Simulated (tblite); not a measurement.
# C2H5F3Ge2O3: geometry relaxation (part 2 of 2)

The same run, continued: C2H5F3Ge2O3, SMILES [F][Ge]([F])([F])[O][GeH]1[O]CC[O]1; GFN2-xTB geometry optimisation, gas phase (tblite 0.8.0). It belongs to a series of runs on one base structure; here: O inserted into a Ge-Ge bond.

Geometry of the input (Å):
```
F  2.2139  -1.2006  -1.6729
Ge 3.0021  0.0986  -0.8025
F  4.2512  -0.6868  0.1861
F  3.8056  1.1911  -1.9261
O  1.7722  0.9353  0.2137
Ge 0.3001  -0.0505  0.2790
O  -0.9039  0.5753  1.4627
C  -2.0310  0.0499  0.8806
C  -2.0637  0.3440  -0.5724
O  -0.7960  0.2038  -1.1200
H  0.5955  -1.5608  0.5159
H  -1.9743  -1.0687  1.0029
H  -2.9510  0.3499  1.4218
H  -2.6629  -0.4733  -1.0554
H  -2.5622  1.3008  -0.8468
```

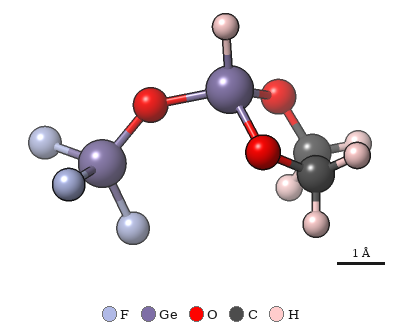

The geometry at step 126 of the log (ball-and-stick view, seen at a tilt).

## Trajectory as extended XYZ, continued
```
15
Properties=species:S:1:pos:R:3:forces:R:3 step=80 energy=-1014.61882
F     3.6850   -0.6102   -2.1151   -0.0220   0.0210   0.0270
Ge    3.0398    0.2731   -0.8267   -0.1190  -0.0100   0.0430
F     4.2070    0.2461    0.3932   -0.0240  -0.0230  -0.0090
F     2.9456    1.8805   -1.3326   -0.0260  -0.0180  -0.0130
O     1.5894   -0.3385   -0.3226    0.0950  -0.0390  -0.0160
Ge    0.0542   -1.0459    0.1692    0.0570  -0.0110  -0.0580
O    -0.6971   -0.0277    1.3775   -0.0440   0.0600  -0.0120
C    -1.9852    0.4109    0.9564   -0.0080   0.0150  -0.0520
C    -2.1292    0.2002   -0.5683    0.0090   0.0310  -0.0640
O    -1.2409   -0.8285   -0.9904    0.0470   0.0340   0.0360
H     0.3760   -2.4661    0.4611    0.0520  -0.0480   0.0310
H    -2.7467   -0.1611    1.4903    0.0050  -0.0520   0.0540
H    -2.0812    1.4682    1.2080    0.0040  -0.0050   0.0260
H    -3.1387   -0.1166   -0.8353   -0.0230   0.0290   0.0360
H    -1.8823    1.1236   -1.0979   -0.0030   0.0160  -0.0300
15
Properties=species:S:1:pos:R:3:forces:R:3 step=92 energy=-1014.66162
F     3.7628   -0.3635   -2.0877   -0.0380   0.0040  -0.0050
Ge    2.9335    0.2642   -0.7575    0.0050  -0.0160  -0.0660
F     4.0997    0.3829    0.4554   -0.0280   0.0380   0.0340
F     2.5045    1.8445   -1.1944   -0.0270  -0.0840   0.0580
O     1.7124   -0.7698   -0.3142    0.0010   0.0170  -0.0220
Ge    0.0508   -1.1486    0.1328    0.0410  -0.0380  -0.0460
O    -0.5649    0.0107    1.2927   -0.0810   0.0260   0.0510
C    -1.8539    0.4815    0.9194   -0.0340   0.0350  -0.0050
C    -2.0893    0.2143   -0.5890   -0.0270   0.0250  -0.0210
O    -1.1998   -0.7970   -1.0441   -0.0050  -0.0090   0.0310
H     0.1843   -2.6030    0.4321    0.0530   0.0120   0.0390
H    -2.6144   -0.0340    1.5172    0.0940  -0.0170  -0.0370
H    -1.8991    1.5505    1.1384    0.0490  -0.0230  -0.0140
H    -3.1083   -0.1400   -0.7502   -0.0320  -0.0090  -0.0450
H    -1.9225    1.1153   -1.1840    0.0280   0.0410   0.0480
15
Properties=species:S:1:pos:R:3:forces:R:3 step=104 energy=-1014.67655
F     3.7468   -0.2915   -2.0806    0.0130   0.0540   0.0120
Ge    2.8723    0.2536   -0.7429   -0.0400   0.0150  -0.0620
F     3.9905    0.4597    0.5045   -0.0230  -0.0170  -0.0060
F     2.2973    1.8039   -1.1026    0.0240  -0.0180  -0.0170
O     1.7081   -0.8745   -0.3880   -0.0130   0.0000   0.0460
Ge    0.0478   -1.2023    0.1107    0.0110  -0.0200   0.0500
O    -0.5234   -0.0121    1.2688    0.0260  -0.0260  -0.0140
C    -1.7988    0.4972    0.9023    0.0410   0.0200  -0.0070
C    -2.0538    0.2284   -0.6035    0.0320   0.0100   0.0290
O    -1.2135   -0.8310   -1.0503   -0.0190  -0.0280   0.0450
H     0.2040   -2.6400    0.4770   -0.0290   0.0060  -0.0110
H    -2.5571    0.0092    1.5207   -0.0330  -0.0360  -0.0600
H    -1.8008    1.5668    1.1158    0.0070   0.0260  -0.0260
H    -3.0900   -0.0769   -0.7637    0.0160   0.0160  -0.0330
H    -1.8338    1.1174   -1.2016   -0.0140  -0.0030   0.0530
15
Properties=species:S:1:pos:R:3:forces:R:3 step=115 energy=-1014.68999
F     3.7177   -0.1284   -2.0430    0.0000   0.0200  -0.0560
Ge    2.7348    0.2729   -0.7353    0.0670   0.0300   0.0300
F     3.7912    0.5128    0.5589   -0.0150  -0.0010   0.0130
F     2.0569    1.7911   -1.0471   -0.0100  -0.0110  -0.0340
O     1.6638   -0.9660   -0.4682   -0.0280  -0.0380   0.0260
Ge    0.0293   -1.3050    0.1193   -0.0420   0.0210  -0.0130
O    -0.4562   -0.0586    1.2550    0.0260  -0.0330  -0.0030
C    -1.7020    0.5161    0.8823   -0.0020  -0.0230  -0.0060
C    -1.9664    0.2384   -0.6140    0.0290   0.0150  -0.0150
O    -1.2757   -0.9476   -1.0015    0.0010   0.0480   0.0770
H     0.1779   -2.7333    0.5071   -0.0030  -0.0280  -0.0090
H    -2.4914    0.0716    1.4937   -0.0170   0.0030   0.0270
H    -1.6404    1.5868    1.0761   -0.0340   0.0300   0.0130
H    -3.0308    0.0825   -0.7940   -0.0070  -0.0350  -0.0310
H    -1.6130    1.0747   -1.2226    0.0360   0.0020  -0.0190
15
Properties=species:S:1:pos:R:3:forces:R:3 step=126 energy=-1014.69413
F     3.6907   -0.0685   -2.0595   -0.0010  -0.0080   0.0120
Ge    2.7081    0.2735   -0.7318    0.0100  -0.0180  -0.0030
F     3.7371    0.5228    0.5846   -0.0060   0.0160  -0.0360
F     1.9867    1.7662   -1.0668   -0.0060   0.0190   0.0050
O     1.6611   -0.9912   -0.4709   -0.0110  -0.0080   0.0210
Ge    0.0261   -1.3242    0.1319    0.0070  -0.0050   0.0010
O    -0.4461   -0.0665    1.2622    0.0080  -0.0120   0.0090
C    -1.6870    0.5177    0.8825   -0.0080  -0.0030  -0.0050
C    -1.9323    0.2480   -0.6174    0.0010   0.0050  -0.0070
O    -1.2830   -0.9679   -0.9782    0.0110   0.0060  -0.0060
H     0.1678   -2.7561    0.5110    0.0000  -0.0130   0.0000
H    -2.4853    0.0740    1.4838   -0.0060  -0.0060   0.0080
H    -1.6244    1.5875    1.0844   -0.0140   0.0090   0.0010
H    -2.9962    0.1282   -0.8272   -0.0050   0.0050  -0.0010
H    -1.5276    1.0645   -1.2219    0.0170   0.0120   0.0010
15
Properties=species:S:1:pos:R:3:forces:R:3 step=138 energy=-1014.70251
F     3.5911   -0.1675   -2.1277   -0.0100   0.0160   0.0290
Ge    2.6942    0.2715   -0.7662    0.0010  -0.0210   0.0140
F     3.7957    0.6329    0.4598    0.0230   0.0020  -0.0170
F     1.9459    1.7423   -1.1441   -0.0160  -0.0190  -0.0130
O     1.6898   -0.9808   -0.3301    0.0110   0.0220   0.0050
Ge    0.0323   -1.3144    0.1950    0.0070  -0.0020   0.0060
O    -0.5109   -0.0887    1.3332   -0.0100  -0.0190  -0.0050
C    -1.7487    0.4678    0.8998    0.0060   0.0110   0.0080
C    -1.8548    0.2962   -0.6268   -0.0060   0.0000   0.0050
O    -1.1995   -0.9174   -0.9877   -0.0170  -0.0050  -0.0180
H     0.1506   -2.7522    0.5636    0.0120   0.0050  -0.0100
H    -2.5673   -0.0581    1.4003   -0.0040   0.0130  -0.0170
H    -1.7598    1.5212    1.1813    0.0100   0.0040   0.0070
H    -2.8944    0.2203   -0.9481   -0.0060   0.0020   0.0010
H    -1.3688    1.1348   -1.1356   -0.0010  -0.0080   0.0060
15
Properties=species:S:1:pos:R:3:forces:R:3 step=150 energy=-1014.70498
F     3.5702   -0.1719   -2.1270   -0.0100  -0.0090  -0.0030
Ge    2.6861    0.2711   -0.7607   -0.0070   0.0010  -0.0020
F     3.8262    0.6760    0.4155   -0.0160   0.0050   0.0000
F     1.8847    1.7071   -1.1660    0.0090   0.0020   0.0050
O     1.7025   -0.9784   -0.2739    0.0140   0.0020   0.0020
Ge    0.0304   -1.3230    0.2044   -0.0110   0.0060  -0.0010
O    -0.5367   -0.1215    1.3546   -0.0110   0.0010   0.0000
C    -1.7561    0.4598    0.9014   -0.0040   0.0010   0.0010
C    -1.8329    0.3096   -0.6295    0.0070  -0.0040   0.0020
O    -1.1828   -0.9065   -0.9939   -0.0020   0.0050   0.0000
H     0.1505   -2.7636    0.5579    0.0070  -0.0060  -0.0100
H    -2.5937   -0.0607    1.3753    0.0030   0.0110  -0.0020
H    -1.7585    1.5095    1.1967    0.0100   0.0010   0.0050
H    -2.8675    0.2512   -0.9716    0.0180  -0.0070  -0.0020
H    -1.3266    1.1494   -1.1163   -0.0070  -0.0090   0.0030
15
Properties=species:S:1:pos:R:3:forces:R:3 step=161 energy=-1014.70604
F     3.5357   -0.1665   -2.1265   -0.0020   0.0020   0.0030
Ge    2.6570    0.2762   -0.7562    0.0080  -0.0030   0.0010
F     3.7898    0.7146    0.4147   -0.0020   0.0030  -0.0030
F     1.8342    1.6992   -1.1651    0.0000  -0.0010   0.0000
O     1.7014   -0.9877   -0.2529   -0.0040   0.0020  -0.0060
Ge    0.0256   -1.3462    0.2087   -0.0020  -0.0040   0.0020
O    -0.5468   -0.1579    1.3689   -0.0060   0.0010  -0.0040
C    -1.7408    0.4627    0.9003    0.0010   0.0010   0.0000
C    -1.8069    0.3140   -0.6320    0.0040  -0.0030   0.0020
O    -1.1760   -0.9121   -0.9942    0.0090  -0.0040   0.0020
H     0.1531   -2.7917    0.5381   -0.0040   0.0000  -0.0010
H    -2.6002   -0.0273    1.3670    0.0010   0.0010   0.0020
H    -1.7095    1.5125    1.1938   -0.0020   0.0020   0.0030
H    -2.8386    0.2731   -0.9840    0.0010  -0.0010   0.0000
H    -1.2825    1.1451   -1.1138   -0.0010   0.0040  -0.0010
```

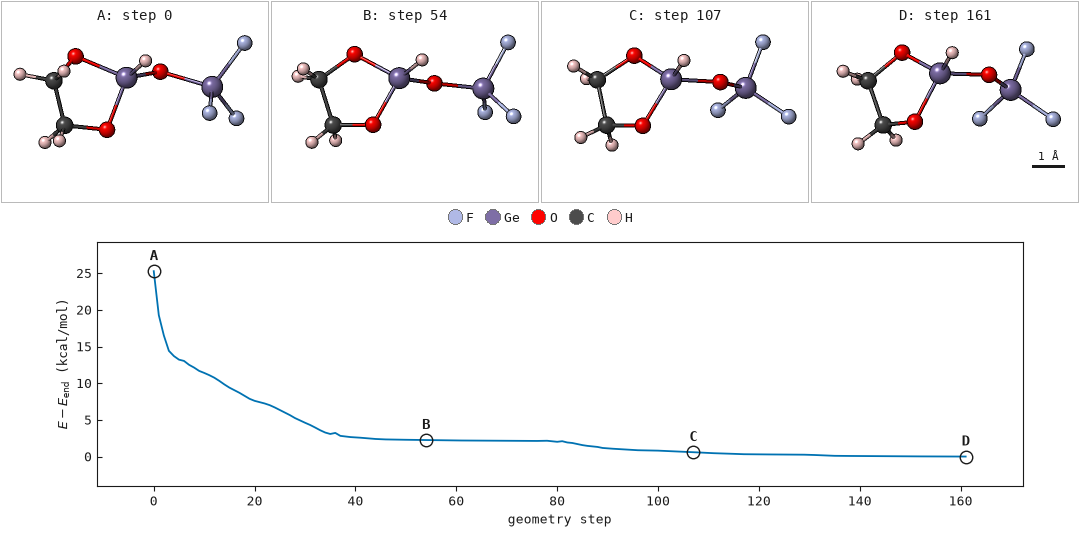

Frames of the relaxation (ball-and-stick view, seen at a tilt) above the curves, on which the letters mark them (steps are counted from 0).

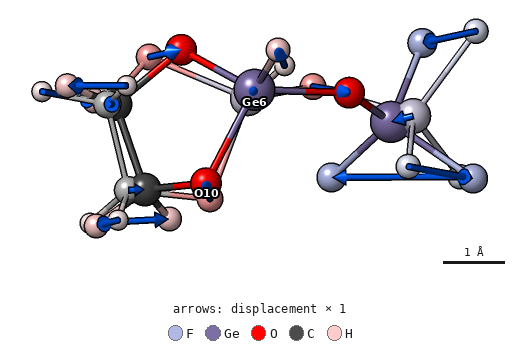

Start (faint) and end (solid) with the displacements as blue arrows, at true length (ball-and-stick view, seen at a tilt). The two geometries are laid on each other by the best rigid fit. The atom that moves furthest after the best rigid fit is F4 (2.15 Å). Largest moves by element: F 2.15 Å, O 1.95 Å, H 1.76 Å, Ge 1.30 Å, C 0.54 Å. Among the contacts that change: Ge2–O5 1.801 → 1.663 Å, Ge2–F3 1.776 → 1.687 Å, Ge6–H11 1.557 → 1.488 Å, Ge2–F4 1.761 → 1.694 Å. Among the angles that change: Ge2–O5–Ge6 109.2° → 140.8°, O5–Ge6–H11 112.8° → 100.0°, Ge6–O7–C8 97.9° → 110.5°. Over 161 geometry steps the energy falls by 25.3 kcal/mol. Largest force component: 2.2 eV/Å at the start, 0.009 eV/Å at the end. (Atoms are counted from 1 in the order of the input.)

## Key numbers

```csv
quantity,value
outcome,converged
total energy,−1014.7060 eV
hardware,"1 CPU thread, shared host"
wall time,1.4 s
peak memory,0.18 GiB
```

Hardware: one thread of Arm Neoverse V1. The machine was shared with other jobs.
